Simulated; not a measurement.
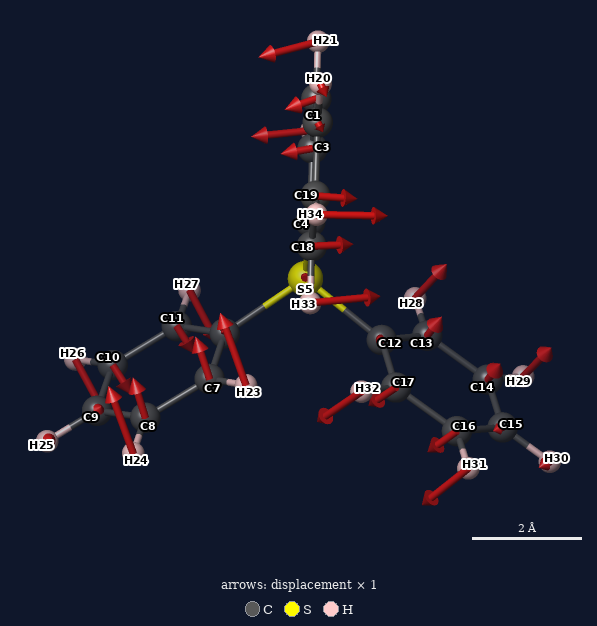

A relaxation of C18H15S (charge +1). The starting structure is drawn; red arrows show the displacements, at their true length. The two geometries are superimposed by the best rigid fit.

A ball-and-stick model, seen at a tilt.

The start comes from GFN2-xTB.

Computed with RKS PBE0-D4/def2-TZVP. Set-up: force threshold 0.005 eV/Å; at most 150 steps.

### What did the optimiser do to the structure, and how much energy did it gain?

Over 23 geometry steps the energy falls by 7.01 kcal/mol. The largest force component goes from 1.4 to 0.0028 eV/Å. The largest moves after the best rigid fit, 1.44 Å, are those of H atoms. Largest moves by element: H 1.44 Å, C 0.84 Å, S 0.13 Å. Some distances before and after: C–S 1.811 → 1.769 Å, C–H 1.079 → 1.084 Å. Bond angles that change, for instance: S–C–C 125.7° → 122.1°, S–C–C 113.3° → 115.7°. Among other motions, torsion angles change about C–S by about 35°, C–S by about 35°, C–S by about 35°. The run took about 60 s of wall time on a shared GPU.

Hardware used: one NVIDIA H100 GPU, with 11 threads (processor not recorded). The program was a development build.
